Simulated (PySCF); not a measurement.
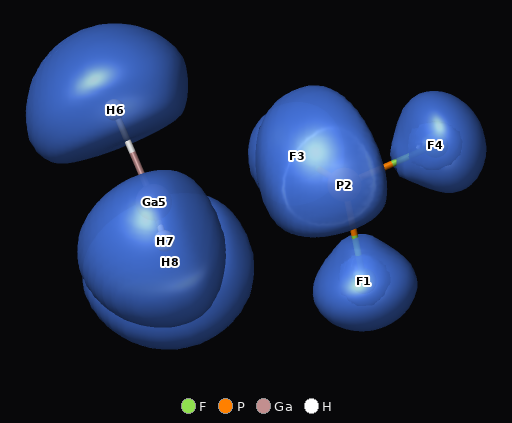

The picture shows: F$_{3}$GaH$_{3}$P. Isosurface of the ELF at 0.75 (blue), seen at a tilt. Core shells and regions of very low density are left out.

Geometry: PBE0-D3(BJ)/def2-SVP; at this geometry the atoms fall into two loosely joined parts.

Method: B3LYP/def2-SVPD, SCF density, gas phase (PySCF 2.14.0).

```csv
atom,x (Å),y (Å),z (Å)
F,-1.8122,1.2253,-0.3692
P,-1.4885,0.3130,0.8906
F,-0.5673,-0.7796,0.0839
F,-2.8144,-0.5649,0.8614
Ga,1.6376,-0.0896,-0.3828
H,2.3373,-1.2604,0.3926
H,1.2630,1.2269,0.4150
H,1.4996,-0.0896,-1.9440
```

Q: Identify the bonds, lone pairs and shells in this picture.

A: The ELF exceeds this value in three regions around hydrogen nuclei, one lobe on P, pointing away from the bonds (lone pairs) and three regions wrapped around F (the valence shell of each).

Values along some short contacts:
P–F (1.59 Å): the ELF peaks at about 0.80 in the valence shell of F, 0.6 Å from its nucleus, and is about 0.65 at the midpoint. Ga–H (1.57 Å): the ELF climbs to about 1 towards the hydrogen.

Timing: the TDDFT B3LYP/def2-SVPD run behind this (8 atoms in its input) needed 1.7 min of wall time on one thread of Arm Neoverse V1, with a peak memory of 0.75 GiB. The host was shared with other jobs.
